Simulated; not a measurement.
# Thickness series of a CoSi2/CaF2/CoSi2 junction, part 4 of 6

How fast does the current through CoSi2/CaF2/CoSi2 fall with each added layer? Both electrodes are CoSi2 fluorite(111) turned by 180 degrees (type B); the barrier is CaF2 fluorite(111) (whole trilayers). In the first transport cell, after relaxation, the nearest pair of electrode and barrier is Si–F at 2.73 Å, along the normal, too long for a bond, at the lower face and Si–F at 2.73 Å, along the normal, too long for a bond, at the upper one. A gap without bonds adds to the barrier. All share a net of side 3.79 Å, which strains the lower electrode by +0.0 % and the barrier by -2.7 %, against typed lattice constants near PBE's. The first steps treat the bulk electrodes alone.

PBE DFT, plane waves, PAW files (the session's first sound run).

So far, transmission at the energy nearest the Fermi level, one spin: step 4 (T(E) of the junction) 2.0e-7.

## 5. Conductance on a fine mesh, atomic planes in the barrier 6, gap between the electrodes 10.38 Å

Level of this step: PBE DFT, plane waves, PAW files; ballistic transmission by layer matching between semi-infinite leads.

System of this step: CoSi2/CaF2/CoSi2. The cell holds 58 atoms: 18 Co, 34 Si, 4 F and 2 Ca. Its edges and angles: a = 3.790 Å, b = 3.790 Å, c = 75.197 Å, α = 90.0°, β = 90.0°, γ = 120.0°. Regions: left electrode, 26 atoms (9 Co and 17 Si); barrier, 6 atoms (4 F and 2 Ca); right electrode, 26 atoms (17 Si and 9 Co). Vacuum lies along c.

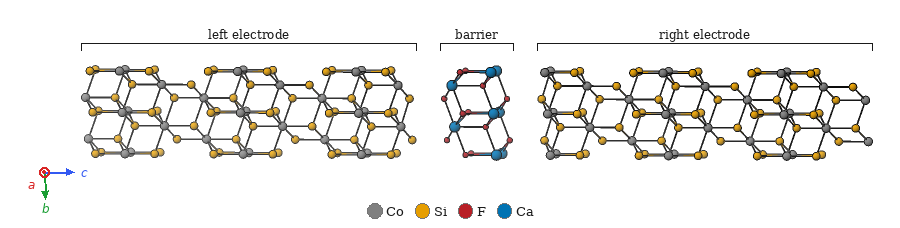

The cell of this step (cobalt grey, silicon orange, fluorine red, calcium blue). 1×2×1 cells are drawn. Some periodic images of atoms are drawn too.

The conductance needs T(E) within ten thermal energies of the Fermi level, on steps under 1.5 kT, and a finer mesh (24×24), since the current can rest on few wavevectors.

input.yaml reads:

```yaml
crystal:
  lattice:
    - [3.79, 0.0, 0.0]
    - [-1.895, 3.2822362803, 0.0]
    - [0.0, 0.0, 75.1972147816]
  atoms:
    - { symbol: Co, position: [0.33333333, 0.66666667, 0.0930885541] }
    - { symbol: Si, position: [0.0, 0.0, 0.1033418942] }
    - { symbol: Si, position: [0.33333333, 0.66666667, 0.1239489478] }
    - { symbol: Co, position: [0.0, 0.0, 0.1342022879] }
    - { symbol: Si, position: [0.66666667, 0.33333333, 0.1444556279] }
    - { symbol: Si, position: [0.0, 0.0, 0.1650626815] }
    - { symbol: Co, position: [0.66666667, 0.33333333, 0.1753160216] }
    - { symbol: Si, position: [0.33333333, 0.66666667, 0.1855693616] }
    - { symbol: Si, position: [0.66666667, 0.33333333, 0.2061764152] }
    - { symbol: Co, position: [0.33333333, 0.66666667, 0.2164297553] }
    - { symbol: Si, position: [0.0, 0.0, 0.2266830953] }
    - { symbol: Si, position: [0.33333333, 0.66666667, 0.2472901489] }
    - { symbol: Co, position: [0.0, 0.0, 0.257543489] }
    - { symbol: Si, position: [0.66666667, 0.33333333, 0.2677968291] }
    - { symbol: Si, position: [0.0, 0.0, 0.2884038827] }
    - { symbol: Co, position: [0.66666667, 0.33333333, 0.2986572227] }
    - { symbol: Si, position: [0.33333333, 0.66666667, 0.3089105628] }
    - { symbol: Si, position: [0.66666667, 0.33333333, 0.3295176164] }
    - { symbol: Co, position: [0.33333333, 0.66666667, 0.3397709564] }
    - { symbol: Si, position: [0.0, 0.0, 0.3500242965] }
    - { symbol: Si, position: [0.33333333, 0.66666667, 0.3706313501] }
    - { symbol: Co, position: [0.0, 0.0, 0.3808846901] }
    - { symbol: Si, position: [0.66666667, 0.33333333, 0.3911380302] }
    - { symbol: Si, position: [0.0, 0.0, 0.4117450838] }
    - { symbol: Co, position: [0.66666667, 0.33333333, 0.4219984239] }
    - { symbol: Si, position: [0.33333333, 0.66666667, 0.4309971348] }
    - { symbol: F, position: [0.33333333, 0.66666667, 0.4672392119] }
    - { symbol: Ca, position: [0.66666667, 0.33333333, 0.478266934] }
    - { symbol: F, position: [0.0, 0.0, 0.4894503475] }
    - { symbol: F, position: [0.66666667, 0.33333333, 0.5105494202] }
    - { symbol: Ca, position: [0.0, 0.0, 0.5217328378] }
    - { symbol: F, position: [0.33333333, 0.66666667, 0.5327604645] }
    - { symbol: Si, position: [0.33333333, 0.66666667, 0.5690028605] }
    - { symbol: Co, position: [0.0, 0.0, 0.5780015761] }
    - { symbol: Si, position: [0.66666667, 0.33333333, 0.5882549162] }
    - { symbol: Si, position: [0.0, 0.0, 0.6088619698] }
    - { symbol: Co, position: [0.66666667, 0.33333333, 0.6191153099] }
    - { symbol: Si, position: [0.33333333, 0.66666667, 0.6293686499] }
    - { symbol: Si, position: [0.66666667, 0.33333333, 0.6499757035] }
    - { symbol: Co, position: [0.33333333, 0.66666667, 0.6602290436] }
    - { symbol: Si, position: [0.0, 0.0, 0.6704823836] }
    - { symbol: Si, position: [0.33333333, 0.66666667, 0.6910894372] }
    - { symbol: Co, position: [0.0, 0.0, 0.7013427773] }
    - { symbol: Si, position: [0.66666667, 0.33333333, 0.7115961173] }
    - { symbol: Si, position: [0.0, 0.0, 0.7322031709] }
    - { symbol: Co, position: [0.66666667, 0.33333333, 0.742456511] }
    - { symbol: Si, position: [0.33333333, 0.66666667, 0.7527098511] }
    - { symbol: Si, position: [0.66666667, 0.33333333, 0.7733169047] }
    - { symbol: Co, position: [0.33333333, 0.66666667, 0.7835702447] }
    - { symbol: Si, position: [0.0, 0.0, 0.7938235848] }
    - { symbol: Si, position: [0.33333333, 0.66666667, 0.8144306384] }
    - { symbol: Co, position: [0.0, 0.0, 0.8246839784] }
    - { symbol: Si, position: [0.66666667, 0.33333333, 0.8349373185] }
    - { symbol: Si, position: [0.0, 0.0, 0.8555443721] }
    - { symbol: Co, position: [0.66666667, 0.33333333, 0.8657977121] }
    - { symbol: Si, position: [0.33333333, 0.66666667, 0.8760510522] }
    - { symbol: Si, position: [0.66666667, 0.33333333, 0.8966581058] }
    - { symbol: Co, position: [0.33333333, 0.66666667, 0.9069114459] }
kpoints:
  mp_grid: { grid: [8, 8, 1] }
scf:
  occupations: { method: fermi_dirac, width: 0.1 }
  max_iter: 150
hamiltonian:
  xc: pbe
output:
  transmission:
    kmesh: [24, 24]
    e_range: [-0.26, 0.27]
    de: 0.0375
    leads: [[11, 14], [44, 47]]
```

The run is started by

```bash
$ dft run input.yaml --threads 8 --pin off --max-ram 24576MiB --backend cpu --events-out ev --progress --plain --runs-dir out
```

Numbers of over 12 decimals in the logs are rounded to 6 here.

The log of the run:

```text
[...]
Crystal: 58 atoms, lattice volume = 935.429 Å³
Basis set: ecut = 420 eV, 18371 PW (Γ)
Bands: 303, of which v1, the nominal top of the filled ones, is band 245 counted from 1 (244 counted from 0)
Symmetry: 12 space group operations
[...]
k-points: 10 of 64
[...]
SCF iter   1: F=—  HF=-120786.280310 eV  |F-HF|=—  |Δ(HF+E_count)|=         —  Δρ=1.16e-2  dr2=2.99e1  ethr=1.77e-3  ⟨swp⟩=9.1  Hψ=15739  notcnv=0  defer=157
[...]
SCF iter  12: F=-120786.032762 eV  HF=-120786.032762 eV  |F-HF|=6.97e-8  |Δ(HF+E_count)|=   4.11e-8  Δρ=2.29e-6  dr2=8.06e-8  ethr=2.04e-11  ⟨swp⟩=16.8  Hψ=16211  notcnv=0
SCF 1 converged in 12 iterations: F = -120786.032762 eV  dr2 = 8.06e-8
[...]
transmission: 332 of 3294 steps passed
transmission: 664 of 3294 steps passed
[...]
transmission: 3294 of 3294 steps passed
SCF converged after 12 iterations
Free energy (F): -120786.032762 eV
[...]
Internal energy: -120785.231550 eV  (E = F + TS)
E sigma→0 (E₀):  -120785.632156 eV
Entropy (-TS):   -0.801212 eV (-13.814 meV/atom)
Fermi energy:    8.991562 eV
[...]
--- Band table (eV; the first three rows and the last of 10) ---
  k-point 0: bands = [... 241 lower, 10.5204, 10.7576, 10.7741, 10.9256, 10.9282, 11.0303, 11.0303, 11.0304, ... 54 higher]
  k-point 1: bands = [... 241 lower, 10.0113, 10.2629, 10.2630, 10.3905, 10.3935, 10.4881, 10.4881, 10.6841, ... 54 higher]
  k-point 2: bands = [... 241 lower, 9.1774, 9.4116, 9.4123, 9.5379, 9.5379, 9.8233, 9.8237, 9.8980, ... 54 higher]
  k-point 9: bands = [... 241 lower, 8.3812, 8.4344, 8.4344, 8.4703, 8.4703, 8.4852, 8.4852, 8.5131, ... 54 higher]
--- Transmission ---
  basis      : 109 plane waves across, 54 finite elements along
  points     : 61, standing for a mesh of 24 x 24
  filling    : by the input's occupations and mesh, since the crystals that have channels conduct as metals do. If one of these is a semiconductor, that mesh has misplaced its level
[...]
filled         : 10.8 meV over the level at which it is neutral
    channels       : 1.307292e0 a spin
    conductance    : 8.1040e14 S/m² at 300 K; may be off by some 0.0 % by where its bands' edges are placed, 3.7 % from the k-mesh, 0.8 % from the distance to neutral
    slowest decay  : 0.0874 /Å at (0.3333, 0.2083)
[...]
filled         : 10.8 meV over the level at which it is neutral
    channels       : 1.307292e0 a spin
[...]
slowest decay  : 0.0874 /Å at (0.3333, 0.2083)
  junction   : crystal 0 to crystal 1, 20.91 to 54.28 Å
    transmission   : 1.816083e-5 a spin
    conductance    : 1.1209e10 S/m² at 300 K (1.2574e10 on every other point, 1.1318e10 on every other energy)
    error estimate : 1.0 % from the energy spacing and 0.6 % from band edges of the leads and from resonances (wavevectors taken as independent; lower de), 13.9 % from the k-mesh, 46.4 % from the steps of its leads' Hamiltonians or their offsets (lay more layers), 4.8 % from the distance to neutral
    resistance     : 8.9215e1 Ω µm² beyond half of each lead's own
```

The job ended after 2.6 min (8 threads of Arm Neoverse V2, shared host; peak memory 11 GiB; 18 min of CPU time).

Numbers from this step:

```
free energy                                                  : -120786.0328 eV
Fermi energy                                                 : 8.992 eV
transmission at the energy nearest the Fermi level, one spin : 1.82e-5
channels at the energy nearest the Fermi level, one spin     : 1.307
channels of the upper lead                                   : 1.307
ballistic conductance of the lower lead                      : 8.10e14 S/m²
ballistic conductance of the upper lead                      : 8.10e14 S/m²
junction conductance                                         : 1.12e10 S/m²
error estimates by source, in the log's order                : 1, 0.6, 13.9, 46.4, 4.8 %
added resistance times area                                  : 89.22 Ω um²
```

One spin. Table of transmission, zone mean by energy, zero at the Fermi level:

```csv
energy (eV),"transmission, zone mean"
-0.260,1.9e-5
-0.223,2.1e-5
-0.185,2.4e-5
-0.147,1.9e-5
-0.110,1.9e-5
-0.072,1.9e-5
-0.035,1.8e-5
0.003,1.8e-5
0.040,1.5e-5
0.077,1.6e-5
0.115,1.6e-5
0.152,1.5e-5
0.190,1.4e-5
0.228,1.3e-5
0.265,1.4e-5
```

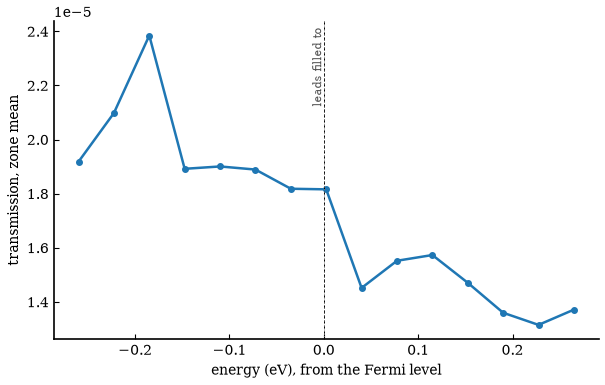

Transmission, zone mean against energy.

One spin. Table of open channels, zone mean, lower lead = upper lead by energy, zero at the Fermi level:

```csv
energy (eV),"open channels, zone mean, lower lead = upper lead"
-0.260,1.56
-0.223,1.54
-0.185,1.49
-0.147,1.44
-0.110,1.40
-0.072,1.38
-0.035,1.32
0.003,1.31
0.040,1.26
0.077,1.21
0.115,1.21
0.152,1.20
0.190,1.16
0.228,1.14
0.265,1.09
```

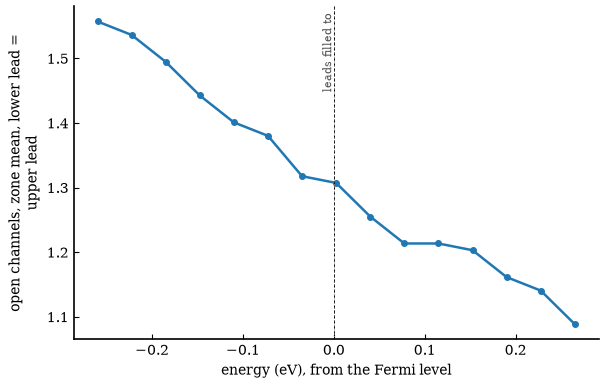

Open channels, zone mean, lower lead = upper lead, plotted against energy.

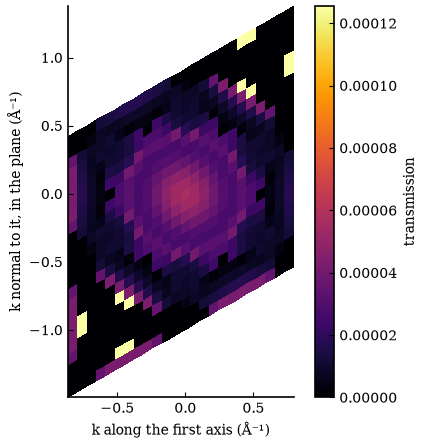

Transmission over k1 and k2. At 0.0025 eV from the Fermi level.

G = 1.1e10 S/m² (1/G = 89.2 Ω µm²). The largest error estimate is 46 %, from the leads' potential steps. In the worse lead the potential repeats within 7.2 meV, which the program lets pass, though it still puts 46 % of error on the junction's conductance through them. By hand, Landauer's formula with T at one energy: G = (e²/h) ΣT / A = 3.874e-5 S × 3.6e-5 / 12.44 Å² = 1.1e10 S/m², with T summed over both spins. The printed value averages T over the Fermi window and is 0.99 times this.

(Part 4 of 6 ends here.)

[Logs are printed without paths, hosts, clocks, repeated set-up lines and the standing remarks that a program may print on its own settings, such as how far it seeks lower states.]

[Hosts, paths, dates, database ids (printed as entryN), source tags and the programs' standing remarks are cut or masked in the printed files.]
